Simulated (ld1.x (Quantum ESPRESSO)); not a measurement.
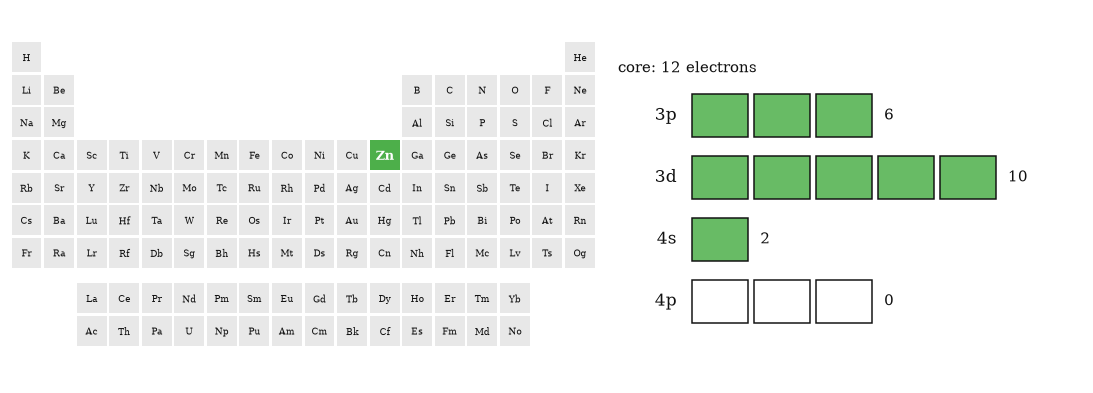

Left, the place of zinc in the periodic table; right, the valence shells of the reference configuration: a box for each of the 2l + 1 orbitals, shaded by the share of the shell that is filled, with the electron count at the right.

Pseudopotential generation for Zn (part 1 of 2)

- system: zinc (Zn, Z = 30), core [Ne] 3s2, reference valence 3p6 3d10 4s2 4p0, valence charge 18.
- method: PAW potential, PBE, scalar-relativistic, made with ld1.x (Quantum ESPRESSO) 7.5

### The input
```
 &input
   title='Zn', zed=30., rel=1, dft='PBE', iswitch=3,
   config='[Ar] 3d10 4s2 4p0 4f-2',
   nld=4, rlderiv=2.30, eminld=-8.0, emaxld=5.0, deld=0.04
 /
 &inputp
   pseudotype=3, lpaw=.true., tm=.true., lloc=-2, rcloc=1.10,
   nlcc=.true., new_core_ps=.true., rcore=0.86,
   which_augfun='PSQ', rmatch_augfun_nc=.true.,
   file_pseudopw='Zn.UPF', file_wfcaegen='ae.wfc', file_wfcncgen='nc.wfc', file_beta='beta', file_chi='chi', file_wfcusgen='us.wfc'
 /
7
4S  1  0   2.00   0.00  1.60  2.10  0.0
4S  1  0   0.00   3.50  1.60  2.10  0.0
3P  2  1   6.00   0.00  1.00  1.20  0.0
4P  3  1   0.00   0.00  1.00  1.20  0.0
3D  3  2  10.00   0.00  0.80  1.10  0.0
3D  3  2   0.00   0.25  0.80  1.10  0.0
4F  4  3  -2.00   0.10  1.25  1.70  0.0
 &test
   configts(1)='3p6 3d10 4s2 4p0'
 /
```

### Input of the test run
```
 &input
   title='Zn', zed=30., rel=1, dft='PBE', iswitch=2,
   config='[Ar] 3d10 4s2 4p0 4f-2'
 /
 &test
   file_pseudo='Zn.UPF', nconf=8,
   configts(1)='3p6 3d10 4s2 4p0',
   configts(2)='3p6 3d10 4s1 4p0',
   configts(3)='3p6 3d10 4s0 4p0',
   configts(4)='3p6 3d9 4s0 4p0',
   configts(5)='3p6 3d10 4s1.5 4p0',
   configts(6)='3p6 3d10 4s0 4p2',
   configts(7)='3p5 3d10 4s2 4p0',
   configts(8)='3p6 3d10 4s1 4p1'
 /
```

Launched with:
```bash
ld1.x < Zn.in > Zn.out
```

### Log
```
     Program LD1 v.7.5

     !!!!!!!!!!!!!!!!!!! WARNING !!!!!!!!!!!!!!!!!!!!!!!
     Message from routine ld1_readin:
     US requires at least two energies per channel 4F
     !!!!!!!!!!!!!!!!!!!!!!!!!!!!!!!!!!!!!!!!!!!!!!!!!!!
     --------------------------- All-electron run ----------------------------

     Zn
     scalar relativistic calculation

     atomic number is 30.00
     dft =PBE   lsd =0 sic =0 latt =0  beta=0.20 tr2=1.0E-14
     Exchange-correlation= PBE
                           (   1   4   3   4   0   0   0)
     mesh =1201 r(mesh) =  99.36527 a.u. xmin = -7.00 dx = 0.01250
     1 Ry =  13.60569312 eV, c = 137.03599908

     n l     nl                  e(Ry)          e(Ha)          e(eV)
     1 0     1S 1( 2.00)      -700.1289      -350.0645     -9525.7391
     2 0     2S 1( 2.00)       -85.1358       -42.5679     -1158.3320
     2 1     2P 1( 6.00)       -73.7947       -36.8974     -1004.0284
     3 0     3S 1( 2.00)        -9.4984        -4.7492      -129.2320
     3 1     3P 1( 6.00)        -6.1299        -3.0650       -83.4022
     3 2     3D 1(10.00)        -0.7453        -0.3726       -10.1401
     4 0     4S 1( 2.00)        -0.4394        -0.2197        -5.9784
     4 1     4P 1( 0.00)        -0.0820        -0.0410        -1.1157

     final scf error:  2.0E-15 reached in  27 iterations

     Etot =   -3592.040867 Ry,   -1796.020433 Ha,  -48872.205716 eV

     Ekin =    3649.231452 Ry,    1824.615726 Ha,   49650.323265 eV
     Encl =   -8655.752198 Ry,   -4327.876099 Ha, -117767.508157 eV
     Eh   =    1557.506062 Ry,     778.753031 Ha,   21190.949512 eV
     Exc  =    -143.026182 Ry,     -71.513091 Ha,   -1945.970336 eV

     normalization and overlap integrals

     s(1S/1S) =  1.000000  <r> =   0.0503  <r2> =    0.0034  r(max) =   0.0329
     s(2S/2S) =  1.000000  <r> =   0.2262  <r2> =    0.0604  r(max) =   0.1894
     s(2P/2P) =  1.000000  <r> =   0.1983  <r2> =    0.0482  r(max) =   0.1513
     s(3S/3S) =  1.000000  <r> =   0.6810  <r2> =    0.5360  r(max) =   0.5908
     s(3P/3P) =  1.000000  <r> =   0.7133  <r2> =    0.6015  r(max) =   0.5908
     s(3D/3D) =  1.000000  <r> =   0.9115  <r2> =    1.1324  r(max) =   0.5691
     s(4S/4S) =  1.000000  <r> =   2.6547  <r2> =    8.2934  r(max) =   2.0882
     s(4P/4P) =  1.000000  <r> =   4.3426  <r2> =   23.2889  r(max) =   3.0765

     ------------------------ End of All-electron run ------------------------

     --------------------- Generating PAW atomic setup --------------------

      Generating local potential from pseudized AE potential:
      Matching radius rcloc =   1.1000
      Enforcing V''(0)=0 (lloc=-2)

      Local pseudo, rcloc= 1.104 Estimated cut-off energy=    26.22 Ry

      Computing core charge for nlcc:

       r > 0.87 : true rho core
      Core charge pseudized with two Bessel functions
      Integrated core pseudo-charge :   2.79
      Wfc-us  4S rcutus= 2.114  Estimated cut-off energy=     9.96 Ry
      Wfc-us  4S rcutus= 2.114  Estimated cut-off energy=    19.98 Ry
      Wfc-us  3P rcutus= 1.190  Estimated cut-off energy=    59.58 Ry
      Wfc-us  4P rcutus= 1.190  Estimated cut-off energy=   111.30 Ry
      Wfc-us  3D rcutus= 1.104  Estimated cut-off energy=    94.71 Ry
      Wfc-us  3D rcutus= 1.104  Estimated cut-off energy=   102.13 Ry
      Wfc-us  4F rcutus= 1.688  Estimated cut-off energy=    48.41 Ry

     Required augmentation: PSQ   radius:    2.100000

     Q pseudized with Bessel functions
     Expected ecutrho=     716.3803 due to l1=  2   l2=  3

     Estimated PAW energy = -452.025271 Ryd

     The PAW screened D coefficients
     1.11954     1.41619     0.00000     0.00000     0.00000     0.00000
     0.00000
     1.41619     1.96234     0.00000     0.00000     0.00000     0.00000
     0.00000
     0.00000     0.00000    -5.88459    -0.78613     0.00000     0.00000
     0.00000
     0.00000     0.00000    -0.78613    -0.42588     0.00000     0.00000
     0.00000
     0.00000     0.00000     0.00000     0.00000    -3.73088    -2.18178
     0.00000
     0.00000     0.00000     0.00000     0.00000    -2.18178    -1.26695
     0.00000
     0.00000     0.00000     0.00000     0.00000     0.00000     0.00000
    -0.01222

     The PAW descreened D coefficients (US)
     0.49454     0.50242     0.00000     0.00000     0.00000     0.00000
     0.00000
     0.50242     0.55462     0.00000     0.00000     0.00000     0.00000
     0.00000
     0.00000     0.00000    -2.03553    -1.13832     0.00000     0.00000
     0.00000
     0.00000     0.00000    -1.13832    -0.79734     0.00000     0.00000
     0.00000
     0.00000     0.00000     0.00000     0.00000     0.25511     0.36562
     0.00000
     0.00000     0.00000     0.00000     0.00000     0.36562     0.35947
     0.00000
     0.00000     0.00000     0.00000     0.00000     0.00000     0.00000
    -0.01841

     ------------------- End of pseudopotential generation -------------------

     --------------------------- All-electron run ----------------------------

     Zn
     scalar relativistic calculation

     atomic number is 30.00
     dft = SLA  PW   PBX  PBC   lsd =0 sic =0 latt =0  beta=0.20 tr2=1.0E-14
     Exchange-correlation=  SLA  PW   PBX  PBC
                           (   1   4   3   4   0   0   0)
     mesh =1201 r(mesh) =  99.36527 a.u. xmin = -7.00 dx = 0.01250
     1 Ry =  13.60569312 eV, c = 137.03599908

     n l     nl                  e(Ry)          e(Ha)          e(eV)
     1 0     1S 1( 2.00)      -700.1289      -350.0645     -9525.7391
     2 0     2S 1( 2.00)       -85.1358       -42.5679     -1158.3320
     2 1     2P 1( 6.00)       -73.7947       -36.8974     -1004.0284
     3 0     3S 1( 2.00)        -9.4984        -4.7492      -129.2320
     3 1     3P 1( 6.00)        -6.1299        -3.0650       -83.4022
     3 2     3D 1(10.00)        -0.7453        -0.3726       -10.1401
     4 0     4S 1( 2.00)        -0.4394        -0.2197        -5.9784
     4 1     4P 1( 0.00)        -0.0820        -0.0410        -1.1157

     final scf error:  2.0E-15 reached in  27 iterations

     Etot =   -3592.040867 Ry,   -1796.020433 Ha,  -48872.205716 eV

     Ekin =    3649.231452 Ry,    1824.615726 Ha,   49650.323265 eV
     Encl =   -8655.752198 Ry,   -4327.876099 Ha, -117767.508157 eV
     Eh   =    1557.506062 Ry,     778.753031 Ha,   21190.949512 eV
     Exc  =    -143.026182 Ry,     -71.513091 Ha,   -1945.970336 eV

     normalization and overlap integrals

     s(1S/1S) =  1.000000  <r> =   0.0503  <r2> =    0.0034  r(max) =   0.0329
     s(2S/2S) =  1.000000  <r> =   0.2262  <r2> =    0.0604  r(max) =   0.1894
     s(2P/2P) =  1.000000  <r> =   0.1983  <r2> =    0.0482  r(max) =   0.1513
     s(3S/3S) =  1.000000  <r> =   0.6810  <r2> =    0.5360  r(max) =   0.5908
     s(3P/3P) =  1.000000  <r> =   0.7133  <r2> =    0.6015  r(max) =   0.5908
     s(3D/3D) =  1.000000  <r> =   0.9115  <r2> =    1.1324  r(max) =   0.5691
     s(4S/4S) =  1.000000  <r> =   2.6547  <r2> =    8.2934  r(max) =   2.0882
     s(4P/4P) =  1.000000  <r> =   4.3426  <r2> =   23.2889  r(max) =   3.0765

     ------------------------ End of All-electron run ------------------------

     Computing logarithmic derivative in   2.29348
     Computing logarithmic derivative in   2.29348
     Computing the partial wave expansion
     R is outside the sphere for l=    0 j= 0.00
     R is outside the sphere for l=    0 j= 0.00
     R is outside the sphere for l=    1 j= 0.00
     R is outside the sphere for l=    1 j= 0.00
     R is outside the sphere for l=    2 j= 0.00
     R is outside the sphere for l=    2 j= 0.00
     R is outside the sphere for l=    3 j= 0.00

     ---------------------- Testing the pseudopotential ----------------------

     Zn
     scalar relativistic calculation

     atomic number is 30.00   valence charge is 18.00
     dft = SLA  PW   PBX  PBC   lsd =0 sic =0 latt =0  beta=0.20 tr2=1.0E-14
     mesh =1201 r(mesh) =  99.36527 xmin = -7.00 dx = 0.01250

     n l     nl             e AE (Ry)        e PS (Ry)    De AE-PS (Ry)
     2 1     3P   1( 6.00)       -6.12995       -6.12996        0.00001
     3 2     3D   1(10.00)       -0.74529       -0.74530        0.00002
     1 0     4S   1( 2.00)       -0.43941       -0.43941        0.00000
     3 1     4P   1( 0.00)       -0.08200       -0.08200       -0.00000

     eps = 6.4E-15  iter =  5

     Etot =   -3592.040867 Ry,   -1796.020433 Ha,  -48872.205716 eV
     Etotps =  -452.025336 Ry,    -226.012668 Ha,   -6150.118012 eV

     Ekin =     426.756498 Ry,     213.378249 Ha,    5806.317948 eV
     Encl =   -1051.954401 Ry,    -525.977200 Ha,  -14312.568758 eV
     Ehrt =     316.198728 Ry,     158.099364 Ha,    4302.102862 eV
     Ecxc =    -143.026162 Ry,     -71.513081 Ha,   -1945.970064 eV
     (Ecc =      -4.696992 Ry,      -2.348496 Ha,     -63.905833 eV)

     ---------------------- End of pseudopotential test ----------------------
```

### Output of the test run (extracts)
```
     ---------------------- Testing the pseudopotential ----------------------

     Zn
     scalar relativistic calculation

     atomic number is 30.00   valence charge is 18.00
     dft =SLA  PW   PBX  PBC   lsd =0 sic =0 latt =0  beta=0.20 tr2=1.0E-14
     mesh =1201 r(mesh) =  99.36527 xmin = -7.00 dx = 0.01250

     n l     nl             e AE (Ry)        e PS (Ry)    De AE-PS (Ry)
     2 1     3P   1( 6.00)       -6.12995       -6.12996        0.00001
     3 2     3D   1(10.00)       -0.74529       -0.74530        0.00002
     1 0     4S   1( 2.00)       -0.43941       -0.43941        0.00000
     3 1     4P   1( 0.00)       -0.08200       -0.08200       -0.00000

     eps = 6.4E-15  iter =  5

     Etot =   -3592.040867 Ry,   -1796.020433 Ha,  -48872.205716 eV
     Etotps =  -452.025336 Ry,    -226.012668 Ha,   -6150.118012 eV

     Ekin =     426.756498 Ry,     213.378249 Ha,    5806.317948 eV
     Encl =   -1051.954401 Ry,    -525.977200 Ha,  -14312.568758 eV
     Ehrt =     316.198728 Ry,     158.099364 Ha,    4302.102862 eV
     Ecxc =    -143.026162 Ry,     -71.513081 Ha,   -1945.970064 eV
     (Ecc =      -4.696992 Ry,      -2.348496 Ha,     -63.905833 eV)

     ---------------------- End of pseudopotential test ----------------------

     ---------------------- Testing the pseudopotential ----------------------

     Zn
     scalar relativistic calculation

     atomic number is 30.00   valence charge is 18.00
     dft =SLA  PW   PBX  PBC   lsd =0 sic =0 latt =0  beta=0.20 tr2=1.0E-14
     mesh =1201 r(mesh) =  99.36527 xmin = -7.00 dx = 0.01250

     n l     nl             e AE (Ry)        e PS (Ry)    De AE-PS (Ry)
     2 1     3P   1( 6.00)       -6.84159       -6.84145       -0.00014
     3 2     3D   1(10.00)       -1.45234       -1.45221       -0.00013
     1 0     4S   1( 1.00)       -1.02881       -1.02882        0.00001
     3 1     4P   1( 0.00)       -0.57164       -0.57161       -0.00003

     eps = 2.2E-15  iter = 13

     Etot =   -3591.314101 Ry,   -1795.657050 Ha,  -48862.317563 eV
     Etotps =  -451.298498 Ry,    -225.649249 Ha,   -6140.228867 eV
     dEtot_ae =       0.726766 Ry
     dEtot_ps =       0.726839 Ry,   Delta E=      -0.000073 Ry

     Ekin =     426.056502 Ry,     213.028251 Ha,    5796.794014 eV
     Encl =   -1038.599231 Ry,    -519.299616 Ha,  -14130.862417 eV
     Ehrt =     303.852992 Ry,     151.926496 Ha,    4134.130561 eV
     Ecxc =    -142.608760 Ry,     -71.304380 Ha,   -1940.291025 eV
     (Ecc =      -4.696992 Ry,      -2.348496 Ha,     -63.905833 eV)

     ---------------------- End of pseudopotential test ----------------------

     ---------------------- Testing the pseudopotential ----------------------

     Zn
     scalar relativistic calculation

     atomic number is 30.00   valence charge is 18.00
     dft =SLA  PW   PBX  PBC   lsd =0 sic =0 latt =0  beta=0.20 tr2=1.0E-14
     mesh =1201 r(mesh) =  99.36527 xmin = -7.00 dx = 0.01250

     n l     nl             e AE (Ry)        e PS (Ry)    De AE-PS (Ry)
     2 1     3P   1( 6.00)       -7.66650       -7.66602       -0.00048
     3 2     3D   1(10.00)       -2.26787       -2.26747       -0.00041
     1 0     4S   1( 0.00)       -1.69262       -1.69290        0.00028
     3 1     4P   1( 0.00)       -1.15083       -1.15091        0.00009

     eps = 2.0E-15  iter =  9

     Etot =   -3589.958585 Ry,   -1794.979293 Ha,  -48843.874834 eV
     Etotps =  -449.942734 Ry,    -224.971367 Ha,   -6121.782757 eV
     dEtot_ae =       2.082281 Ry
     dEtot_ps =       2.082603 Ry,   Delta E=      -0.000321 Ry

     Ekin =     424.689884 Ry,     212.344942 Ha,    5778.200238 eV
     Encl =   -1022.768886 Ry,    -511.384443 Ha,  -13915.479592 eV
     Ehrt =     290.296183 Ry,     145.148092 Ha,    3949.680785 eV
     Ecxc =    -142.159916 Ry,     -71.079958 Ha,   -1934.184189 eV
     (Ecc =      -4.696992 Ry,      -2.348496 Ha,     -63.905833 eV)

     ---------------------- End of pseudopotential test ----------------------

     ---------------------- Testing the pseudopotential ----------------------

     Zn
     scalar relativistic calculation

     atomic number is 30.00   valence charge is 18.00
     dft =SLA  PW   PBX  PBC   lsd =0 sic =0 latt =0  beta=0.20 tr2=1.0E-14
     mesh =1201 r(mesh) =  99.36527 xmin = -7.00 dx = 0.01250

     n l     nl             e AE (Ry)        e PS (Ry)    De AE-PS (Ry)
     2 1     3P   1( 6.00)       -9.19206       -9.19615        0.00409
     3 2     3D   1( 9.00)       -3.72772       -3.73127        0.00356
     1 0     4S   1( 0.00)       -2.61361       -2.61438        0.00076
     3 1     4P   1( 0.00)       -1.95828       -1.95848        0.00020

     eps = 3.0E-16  iter = 10

     Etot =   -3586.979404 Ry,   -1793.489702 Ha,  -48803.341013 eV
     Etotps =  -446.962092 Ry,    -223.481046 Ha,   -6081.229056 eV
     dEtot_ae =       5.061462 Ry
     dEtot_ps =       5.063245 Ry,   Delta E=      -0.001783 Ry

     Ekin =     421.369754 Ry,     210.684877 Ha,    5733.027562 eV
     Encl =    -994.397422 Ry,    -497.198711 Ha,  -13529.466168 eV
     Ehrt =     266.824677 Ry,     133.412338 Ha,    3630.334671 eV
     Ecxc =    -140.759100 Ry,     -70.379550 Ha,   -1915.125121 eV
     (Ecc =      -4.696992 Ry,      -2.348496 Ha,     -63.905833 eV)

     ---------------------- End of pseudopotential test ----------------------

     ---------------------- Testing the pseudopotential ----------------------

     Zn
     scalar relativistic calculation

     atomic number is 30.00   valence charge is 18.00
     dft =SLA  PW   PBX  PBC   lsd =0 sic =0 latt =0  beta=0.20 tr2=1.0E-14
     mesh =1201 r(mesh) =  99.36527 xmin = -7.00 dx = 0.01250

     n l     nl             e AE (Ry)        e PS (Ry)    De AE-PS (Ry)
     2 1     3P   1( 6.00)       -6.46974       -6.46970       -0.00005
     3 2     3D   1(10.00)       -1.08333       -1.08329       -0.00004
     1 0     4S   1( 1.50)       -0.72323       -0.72322       -0.00001
     3 1     4P   1( 0.00)       -0.31180       -0.31178       -0.00002

     eps = 2.6E-15  iter = 13

     Etot =   -3591.751244 Ry,   -1795.875622 Ha,  -48868.265197 eV
     Etotps =  -451.735686 Ry,    -225.867843 Ha,   -6146.177113 eV
     dEtot_ae =       0.289623 Ry
     dEtot_ps =       0.289651 Ry,   Delta E=      -0.000028 Ry

     Ekin =     426.483450 Ry,     213.241725 Ha,    5802.602941 eV
     Encl =   -1045.616038 Ry,    -522.808019 Ha,  -14226.330942 eV
     Ehrt =     310.220798 Ry,     155.110399 Ha,    4220.768972 eV
     Ecxc =    -142.823895 Ry,     -71.411947 Ha,   -1943.218084 eV
     (Ecc =      -4.696992 Ry,      -2.348496 Ha,     -63.905833 eV)

     ---------------------- End of pseudopotential test ----------------------

     ---------------------- Testing the pseudopotential ----------------------

     Zn
     scalar relativistic calculation

     atomic number is 30.00   valence charge is 18.00
     dft =SLA  PW   PBX  PBC   lsd =0 sic =0 latt =0  beta=0.20 tr2=1.0E-14
     mesh =1201 r(mesh) =  99.36527 xmin = -7.00 dx = 0.01250

     n l     nl             e AE (Ry)        e PS (Ry)    De AE-PS (Ry)
     2 1     3P   1( 6.00)       -6.43349       -6.43319       -0.00030
     3 2     3D   1(10.00)       -1.04121       -1.04098       -0.00023
     1 0     4S   1( 0.00)       -0.62419       -0.62425        0.00005
     3 1     4P   1( 2.00)       -0.21038       -0.21038        0.00000

     eps = 2.3E-15  iter = 15

     Etot =   -3591.264871 Ry,   -1795.632436 Ha,  -48861.647761 eV
     Etotps =  -451.249226 Ry,    -225.624613 Ha,   -6139.558489 eV
     dEtot_ae =       0.775995 Ry
     dEtot_ps =       0.776111 Ry,   Delta E=      -0.000115 Ry

     Ekin =     425.995282 Ry,     212.997641 Ha,    5795.961080 eV
     Encl =   -1045.480360 Ry,    -522.740180 Ha,  -14224.484938 eV
     Ehrt =     311.027263 Ry,     155.513631 Ha,    4231.741490 eV
     Ecxc =    -142.791411 Ry,     -71.395706 Ha,   -1942.776121 eV
     (Ecc =      -4.696992 Ry,      -2.348496 Ha,     -63.905833 eV)

     ---------------------- End of pseudopotential test ----------------------

     ---------------------- Testing the pseudopotential ----------------------

     Zn
     scalar relativistic calculation

     atomic number is 30.00   valence charge is 18.00
     dft =SLA  PW   PBX  PBC   lsd =0 sic =0 latt =0  beta=0.20 tr2=1.0E-14
     mesh =1201 r(mesh) =  99.36527 xmin = -7.00 dx = 0.01250

     n l     nl             e AE (Ry)        e PS (Ry)    De AE-PS (Ry)
     2 1     3P   1( 5.00)       -7.45107       -7.45210        0.00103
     3 2     3D   1(10.00)       -1.99155       -1.99173        0.00017
     1 0     4S   1( 2.00)       -1.17481       -1.17540        0.00058
     3 1     4P   1( 0.00)       -0.66241       -0.66243        0.00002

     eps = 8.3E-15  iter =  9

     Etot =   -3585.276624 Ry,   -1792.638312 Ha,  -48780.173503 eV
     Etotps =  -445.257653 Ry,    -222.628827 Ha,   -6058.038992 eV
     dEtot_ae =       6.764243 Ry
     dEtot_ps =       6.767683 Ry,   Delta E=      -0.003440 Ry

     Ekin =     418.061430 Ry,     209.030715 Ha,    5688.015522 eV
     Encl =   -1016.461114 Ry,    -508.230557 Ha,  -13829.657982 eV
     Ehrt =     294.624193 Ry,     147.312097 Ha,    4008.566361 eV
     Ecxc =    -141.482163 Ry,     -70.741082 Ha,   -1924.962892 eV
     (Ecc =      -4.696992 Ry,      -2.348496 Ha,     -63.905833 eV)

     ---------------------- End of pseudopotential test ----------------------

     ---------------------- Testing the pseudopotential ----------------------

     Zn
     scalar relativistic calculation

     atomic number is 30.00   valence charge is 18.00
     dft =SLA  PW   PBX  PBC   lsd =0 sic =0 latt =0  beta=0.20 tr2=1.0E-14
     mesh =1201 r(mesh) =  99.36527 xmin = -7.00 dx = 0.01250

     n l     nl             e AE (Ry)        e PS (Ry)    De AE-PS (Ry)
     2 1     3P   1( 6.00)       -6.29548       -6.29539       -0.00009
     3 2     3D   1(10.00)       -0.90727       -0.90720       -0.00007
     1 0     4S   1( 1.00)       -0.54398       -0.54399        0.00001
     3 1     4P   1( 1.00)       -0.15440       -0.15439       -0.00001

     eps = 1.1E-15  iter = 15

     Etot =   -3591.667036 Ry,   -1795.833518 Ha,  -48867.119495 eV
     Etotps =  -451.651458 Ry,    -225.825729 Ha,   -6145.031138 eV
     dEtot_ae =       0.373830 Ry
     dEtot_ps =       0.373878 Ry,   Delta E=      -0.000048 Ry

     Ekin =     426.393276 Ry,     213.196638 Ha,    5801.376059 eV
     Encl =   -1048.501723 Ry,    -524.250861 Ha,  -14265.592682 eV
     Ehrt =     313.348105 Ry,     156.674053 Ha,    4263.318160 eV
     Ecxc =    -142.891116 Ry,     -71.445558 Ha,   -1944.132675 eV
     (Ecc =      -4.696992 Ry,      -2.348496 Ha,     -63.905833 eV)

     ---------------------- End of pseudopotential test ----------------------
```

(Continued in part 2.) Outcome of the run: generated.

Run time: the calculation behind this needed 3.2 s of wall time on one thread (processor not recorded).
